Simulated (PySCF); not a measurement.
# C₃H₈N₂Si: what the fields show

```yaml
atoms:
  - { symbol: C, position_ang: [-1.4830, 1.4994, 0.7626] }
  - { symbol: C, position_ang: [-0.7577, 0.4162, 0.5757] }
  - { symbol: C, position_ang: [-1.1906, -0.9561, 0.1296] }
  - { symbol: N, position_ang: [0.1582, -1.4938, 0.0052] }
  - { symbol: Si, position_ang: [1.0369, -0.1710, 0.6908] }
  - { symbol: N, position_ang: [2.2116, 0.6617, -0.2432] }
  - { symbol: H, position_ang: [-2.5522, 1.5142, 0.6029] }
  - { symbol: H, position_ang: [-1.0374, 2.4260, 1.0839] }
  - { symbol: H, position_ang: [-1.7341, -0.9718, -0.8219] }
  - { symbol: H, position_ang: [-1.7983, -1.4699, 0.8845] }
  - { symbol: H, position_ang: [0.2966, -2.4839, -0.1110] }
  - { symbol: H, position_ang: [1.6411, -0.3426, 2.0111] }
  - { symbol: H, position_ang: [2.0191, 0.8997, -1.2021] }
  - { symbol: H, position_ang: [3.1891, 0.4713, -0.1105] }
```

Geometry: GFN2-xTB.

The calculation used wB97X-D/def2-SVPD, SCF density, gas phase (PySCF).

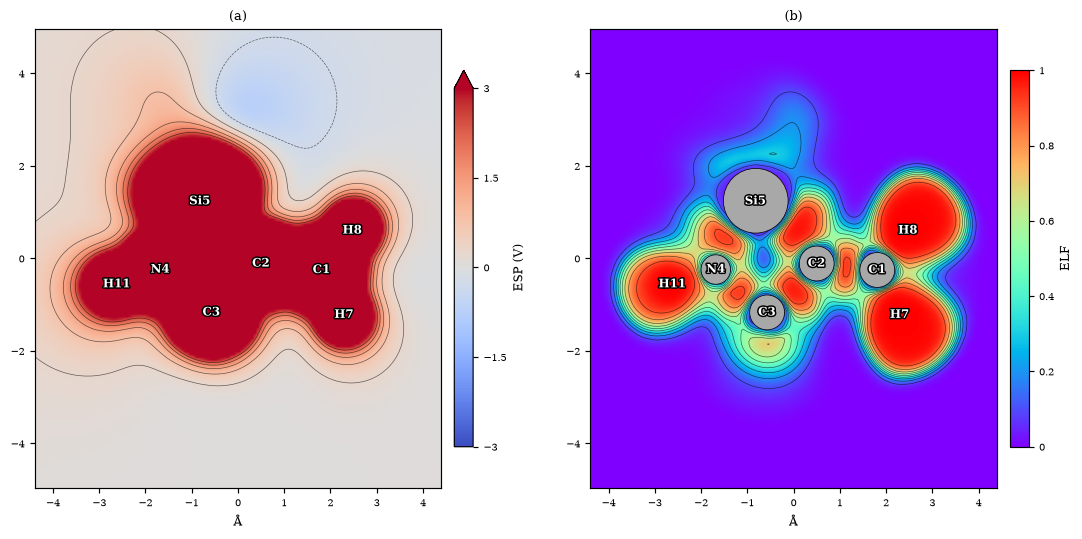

Figure 1. (a) molecular electrostatic potential; (b) ELF on the plane of atoms H7, C1 and H8. Grey discs cover the atomic cores in the ELF map.

Read the bonding off the picture.

Answer. The section cuts through C, N, Si and H sites.
C–C (1.32 Å): the ELF peaks at about 0.95 between the atoms: a multiple bond.
C–N (1.46 Å): the ELF peaks at about 0.90 between the atoms; a shared electron pair.
Si–N (1.73 Å): the ELF peaks at about 0.90 between the atoms (a shared but strongly polarised pair).
C–Si (1.89 Å): the ELF peaks at about 0.95 between the atoms; a covalent bond.
N–H (1.01 Å): the ELF climbs to about 1 towards the hydrogen, as it does in any bond to H; a covalent bond by its length.
In this plane, outside the dense part of the molecule, the potential is most negative (−0.7 V) near N6, which lies off the plane.

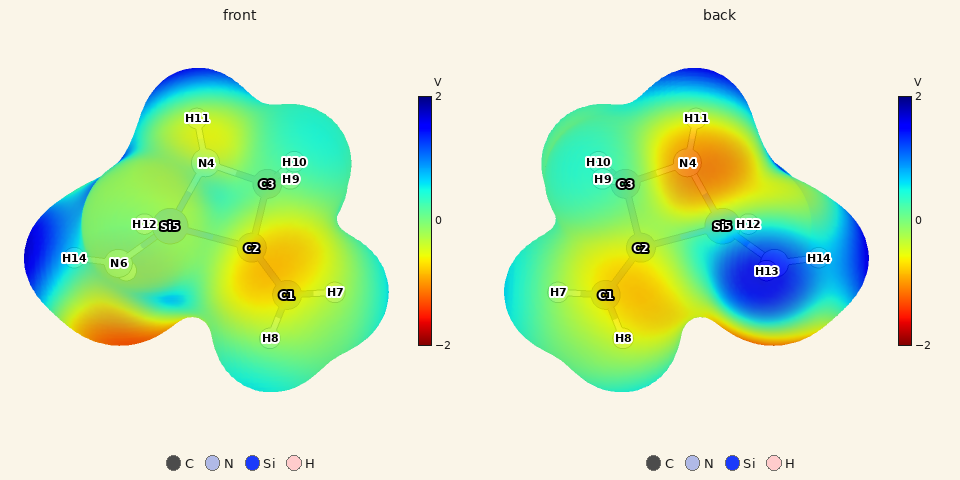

Figure 2. The electrostatic potential painted on the density surface at 0.002 e/bohr³, seen from the front and from behind; the colour scale runs from red (negative) to blue (positive).

Describe the electrostatic potential map.

Answer. The most negative region (about −1.3 V) lies over N6, the most positive (about +1.6 V) over H13 and H14. N6 is a likely acceptor of a hydrogen bond.

Cost: the TDDFT wB97X-D/def2-SVPD run behind this (14 atoms in its input) took 62 s of wall time on one thread of Arm Neoverse N1, with a peak memory of 0.77 GiB. The host was shared with other jobs.
